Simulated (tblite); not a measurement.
# Run report: C₂H₅F₂N, geometry relaxation

The run: geometry relaxation of C₂H₅F₂N. Method and program: GFN2-xTB geometry optimisation, gas phase (tblite 0.8.0).

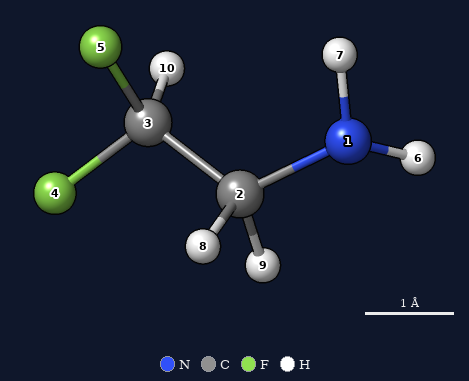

Fig. 1: The starting structure (ball-and-stick view, seen at a tilt; atoms are numbered from 1 in the order of the input).

Input:
```
{"job": {"xc": "GFN2-xTB", "basis": "xTB", "kind": "relax"}, "charge": 0, "multiplicity": 1}
N      1.450000     0.293000    -0.031600
C      0.218900    -0.397800     0.277700
C     -1.016900     0.097500    -0.206100
F     -2.036400    -0.730800     0.222900
F     -1.351800     1.363800     0.329200
H      2.061100    -0.198500    -0.648400
H      1.344500     1.327400    -0.198300
H      0.152900    -0.426700     1.449900
H      0.353800    -1.479100     0.010000
H     -1.140500     0.169700    -1.295500
```

The first line tells a small driver script what to run in tblite; the rest is the geometry in Å.

Run as:
```bash
OMP_NUM_THREADS=1 python <driver script> task.json out
```

Output:
```
step      E/eV     max force
  0    -522.05903    4.901
  1    -522.40445    0.948
  2    -522.43087    0.469
  3    -522.44657    0.445
  4    -522.46954    0.389
  5    -522.47786    0.259
  6    -522.48418    0.218
  7    -522.48916    0.265
  8    -522.49611    0.353
  9    -522.50412    0.327
 10    -522.51452    0.310
 11    -522.52763    0.378
 12    -522.54252    0.523
 13    -522.55520    0.480
 14    -522.56360    0.276
 15    -522.56914    0.241
 16    -522.57290    0.255
 17    -522.57679    0.271
 18    -522.58022    0.166
 19    -522.58609    0.190
 20    -522.58947    0.228
 21    -522.59503    0.222
 22    -522.59868    0.189
 23    -522.60176    0.220
 24    -522.60522    0.250
 25    -522.60923    0.233
 26    -522.61481    0.153
 27    -522.61805    0.163
 28    -522.61959    0.137
 29    -522.62078    0.114
 30    -522.62130    0.063
 31    -522.62171    0.073
 32    -522.62206    0.060
 33    -522.62226    0.038
 34    -522.62240    0.031
 35    -522.62247    0.023
 36    -522.62251    0.018
 37    -522.62253    0.014
 38    -522.62255    0.015
 39    -522.62259    0.018
 40    -522.62262    0.015
 41    -522.62265    0.017
 42    -522.62267    0.017
 43    -522.62269    0.016
 44    -522.62272    0.018
 45    -522.62277    0.027
 46    -522.62282    0.029
 47    -522.62287    0.023
 48    -522.62292    0.024
 49    -522.62298    0.023
 50    -522.62307    0.039
 51    -522.62318    0.048
 52    -522.62333    0.041
 53    -522.62344    0.029
 54    -522.62351    0.018
 55    -522.62353    0.016
 56    -522.62355    0.011
 57    -522.62357    0.012
 58    -522.62358    0.008
 59    -522.62358    0.007
 60    -522.62359    0.005
 61    -522.62359    0.003
```

Trajectory as extended XYZ (Å, eV, eV/Å), 12 frames, from step=0 to step=61:
```
10
Properties=species:S:1:pos:R:3:forces:R:3 step=0 energy=-522.05903
N     1.4500    0.2930   -0.0316   -0.3690   1.6270   0.2880
C     0.2189   -0.3978    0.2777    3.3150  -1.9600   3.0320
C    -1.0169    0.0975   -0.2061   -3.6010   1.5230  -0.4680
F    -2.0364   -0.7308    0.2229    0.3480   0.4200  -0.1950
F    -1.3518    1.3638    0.3292    0.4500  -1.2120  -0.5980
H     2.0611   -0.1985   -0.6484    0.0420   0.2180  -0.5290
H     1.3445    1.3274   -0.1983    0.1670  -1.7370   0.0110
H     0.1529   -0.4267    1.4499   -0.1170   0.1310  -1.4310
H     0.3538   -1.4791    0.0100   -0.3060   0.7640  -0.0140
H    -1.1405    0.1697   -1.2955    0.0730   0.2260  -0.0950
10
Properties=species:S:1:pos:R:3:forces:R:3 step=5 energy=-522.47786
N     1.4806    0.2934    0.0178    0.0840   0.0400   0.0400
C     0.2708   -0.4219    0.3483    0.0460  -0.1420  -0.0370
C    -1.0558    0.1014   -0.2040   -0.1830   0.1030  -0.1520
F    -2.0637   -0.7140    0.2154    0.1650   0.0700  -0.1280
F    -1.3395    1.3245    0.3000    0.0190   0.1570   0.0640
H     2.0411   -0.1471   -0.6968   -0.1830   0.0120  -0.1600
H     1.3315    1.2640   -0.2143   -0.1160   0.0620   0.0520
H     0.1539   -0.4197    1.4355   -0.0020   0.0030   0.1700
H     0.3489   -1.4534    0.0111    0.0510  -0.1930   0.0680
H    -1.1323    0.1914   -1.3031    0.1190  -0.1130   0.0810
10
Properties=species:S:1:pos:R:3:forces:R:3 step=11 energy=-522.52763
N     1.4820    0.2793    0.0245   -0.1020   0.0240  -0.1820
C     0.2829   -0.4510    0.3840   -0.0630   0.0490  -0.1020
C    -1.0199    0.1211   -0.2047   -0.1220  -0.3210  -0.1580
F    -2.0503   -0.6860    0.1557   -0.0900   0.0470   0.0810
F    -1.3066    1.3551    0.2907    0.1920  -0.2600  -0.1230
H     1.9108   -0.0984   -0.8121   -0.0380   0.0100  -0.0480
H     1.2575    1.2522   -0.1621    0.0830  -0.0110   0.1900
H     0.1611   -0.4222    1.4702    0.0490   0.0310   0.1100
H     0.3703   -1.5026    0.0742   -0.0810   0.2570   0.0840
H    -1.0523    0.1712   -1.3105    0.1720   0.1730   0.1470
10
Properties=species:S:1:pos:R:3:forces:R:3 step=16 energy=-522.57290
N     1.4550    0.2638   -0.0114    0.0210  -0.0970  -0.1810
C     0.2830   -0.4685    0.4163   -0.0390  -0.0270   0.0510
C    -0.9996    0.0835   -0.2165    0.1360   0.0880   0.1390
F    -2.0753   -0.6618    0.1118   -0.0730  -0.0260  -0.0710
F    -1.2323    1.3356    0.2583   -0.0910   0.0440   0.0450
H     1.7602   -0.0399   -0.9360   -0.1050   0.1300   0.1930
H     1.2200    1.2503   -0.0610    0.1960   0.0270   0.0760
H     0.1844   -0.4031    1.5094    0.0280   0.1120  -0.1530
H     0.3757   -1.5199    0.1498    0.0220  -0.1000  -0.0180
H    -0.9356    0.1786   -1.3109   -0.0940  -0.1520  -0.0810
10
Properties=species:S:1:pos:R:3:forces:R:3 step=22 energy=-522.59868
N     1.4537    0.2386   -0.0309    0.0720  -0.0210  -0.0400
C     0.2816   -0.4757    0.4216    0.0190   0.0450  -0.0060
C    -0.9974    0.0699   -0.2176   -0.0860   0.0350  -0.0770
F    -2.1057   -0.6491    0.0695    0.0640  -0.1300   0.1220
F    -1.2313    1.3225    0.2520   -0.0340   0.0720  -0.0580
H     1.6666    0.0266   -0.9983   -0.0100  -0.0270  -0.0590
H     1.3036    1.2400    0.0388    0.0440  -0.0150   0.1010
H     0.2072   -0.3447    1.5028   -0.0430  -0.0670   0.0780
H     0.3789   -1.5375    0.1856   -0.0100   0.0340   0.0380
H    -0.9216    0.1280   -1.3137   -0.0160   0.0730  -0.1000
10
Properties=species:S:1:pos:R:3:forces:R:3 step=27 energy=-522.61805
N     1.4780    0.2127   -0.0415   -0.0350  -0.0060   0.0070
C     0.2804   -0.4516    0.4126   -0.0100  -0.0520  -0.0270
C    -1.0150    0.0737   -0.2348    0.0330  -0.0570  -0.0010
F    -2.0886   -0.6876    0.0975    0.1490   0.0640   0.0120
F    -1.2762    1.3276    0.2207   -0.0260  -0.0540  -0.0910
H     1.6359    0.0614   -1.0320   -0.0330   0.0190   0.0230
H     1.4180    1.2102    0.1278    0.0200   0.0250   0.0010
H     0.2005   -0.3249    1.4962   -0.0370   0.0580  -0.0230
H     0.3699   -1.5195    0.2037   -0.0690  -0.0310  -0.0590
H    -0.9673    0.1164   -1.3403    0.0070   0.0350   0.1570
10
Properties=species:S:1:pos:R:3:forces:R:3 step=33 energy=-522.62226
N     1.4827    0.2057   -0.0449   -0.0260  -0.0180   0.0190
C     0.2823   -0.4507    0.4114   -0.0370   0.0060   0.0030
C    -1.0104    0.0709   -0.2359    0.0030   0.0090   0.0010
F    -2.0721   -0.6957    0.1082    0.0160  -0.0050   0.0120
F    -1.2870    1.3267    0.2017    0.0110   0.0070   0.0080
H     1.6129    0.0803   -1.0426    0.0020   0.0200   0.0010
H     1.4455    1.1991    0.1546    0.0070   0.0050  -0.0120
H     0.1935   -0.3100    1.4925    0.0180  -0.0140  -0.0110
H     0.3547   -1.5211    0.2011   -0.0090   0.0150  -0.0040
H    -0.9667    0.1133   -1.3363    0.0160  -0.0250  -0.0170
10
Properties=species:S:1:pos:R:3:forces:R:3 step=38 energy=-522.62255
N     1.4811    0.2046   -0.0448    0.0050   0.0050  -0.0050
C     0.2801   -0.4500    0.4115    0.0100  -0.0010   0.0080
C    -1.0100    0.0715   -0.2365    0.0060   0.0010   0.0110
F    -2.0697   -0.6963    0.1102   -0.0140   0.0010   0.0030
F    -1.2860    1.3276    0.1999   -0.0020   0.0080  -0.0120
H     1.6086    0.0857   -1.0438    0.0000   0.0030   0.0030
H     1.4483    1.1976    0.1575   -0.0010   0.0040   0.0030
H     0.1952   -0.3106    1.4926    0.0010  -0.0080   0.0000
H     0.3509   -1.5199    0.2004   -0.0020  -0.0060  -0.0060
H    -0.9631    0.1084   -1.3372   -0.0030  -0.0050  -0.0060
10
Properties=species:S:1:pos:R:3:forces:R:3 step=44 energy=-522.62272
N     1.4811    0.2060   -0.0437   -0.0070   0.0150   0.0050
C     0.2808   -0.4509    0.4126   -0.0010  -0.0020  -0.0130
C    -1.0096    0.0715   -0.2351   -0.0070  -0.0040  -0.0160
F    -2.0721   -0.6921    0.1144    0.0080   0.0120   0.0070
F    -1.2842    1.3313    0.1915    0.0100  -0.0070   0.0020
H     1.6070    0.0904   -1.0433   -0.0010  -0.0050   0.0010
H     1.4471    1.1992    0.1598   -0.0030  -0.0140   0.0080
H     0.1980   -0.3177    1.4945   -0.0040   0.0040  -0.0010
H     0.3495   -1.5203    0.1959    0.0090   0.0070  -0.0010
H    -0.9620    0.1014   -1.3366   -0.0050  -0.0050   0.0080
10
Properties=species:S:1:pos:R:3:forces:R:3 step=49 energy=-522.62298
N     1.4795    0.2086   -0.0414    0.0100  -0.0170  -0.0030
C     0.2805   -0.4523    0.4102    0.0000  -0.0030   0.0080
C    -1.0107    0.0700   -0.2364    0.0090  -0.0010   0.0070
F    -2.0755   -0.6822    0.1282    0.0000  -0.0070   0.0010
F    -1.2766    1.3359    0.1772    0.0190   0.0030   0.0030
H     1.6042    0.0979   -1.0415    0.0090   0.0180  -0.0050
H     1.4473    1.1988    0.1721   -0.0030   0.0220  -0.0040
H     0.1983   -0.3251    1.4928   -0.0160  -0.0010  -0.0010
H     0.3550   -1.5195    0.1864   -0.0110  -0.0120   0.0070
H    -0.9665    0.0866   -1.3376   -0.0150  -0.0020  -0.0130
10
Properties=species:S:1:pos:R:3:forces:R:3 step=55 energy=-522.62353
N     1.4785    0.2152   -0.0342   -0.0050   0.0120  -0.0010
C     0.2816   -0.4591    0.4052    0.0030  -0.0020  -0.0050
C    -1.0092    0.0663   -0.2390    0.0000   0.0010   0.0010
F    -2.0795   -0.6616    0.1575   -0.0040  -0.0010   0.0010
F    -1.2470    1.3451    0.1522   -0.0010   0.0020  -0.0040
H     1.6089    0.1166   -1.0352    0.0010   0.0030   0.0090
H     1.4343    1.2047    0.1856   -0.0020  -0.0140   0.0010
H     0.1896   -0.3438    1.4888    0.0110   0.0010  -0.0120
H     0.3617   -1.5234    0.1700   -0.0020  -0.0060   0.0100
H    -0.9834    0.0586   -1.3410   -0.0010   0.0040  -0.0010
10
Properties=species:S:1:pos:R:3:forces:R:3 step=61 energy=-522.62359
N     1.4780    0.2153   -0.0344    0.0000  -0.0010   0.0000
C     0.2817   -0.4602    0.4041   -0.0010   0.0000  -0.0010
C    -1.0092    0.0654   -0.2397   -0.0020   0.0000  -0.0020
F    -2.0806   -0.6591    0.1603    0.0020   0.0010   0.0000
F    -1.2439    1.3459    0.1478    0.0000  -0.0010   0.0000
H     1.6068    0.1223   -1.0360    0.0020   0.0000  -0.0010
H     1.4348    1.2031    0.1911   -0.0010   0.0000   0.0010
H     0.1911   -0.3441    1.4874    0.0010   0.0010   0.0020
H     0.3619   -1.5252    0.1712    0.0000   0.0010  -0.0010
H    -0.9850    0.0552   -1.3419    0.0000   0.0000   0.0020
```

Summary:

```json
{"quantity": "outcome", "value": "converged"}
{"quantity": "total energy", "value": "−522.6236 eV"}
{"quantity": "hardware", "value": "1 CPU thread, shared host"}
{"quantity": "peak memory", "value": "0.18 GiB"}
```

The GFN2-xTB geometry optimisation behind this (10 atoms in its input) took 0.22 s (wall time) on one thread of AMD EPYC 7B13. The machine was shared, so the time is rough.
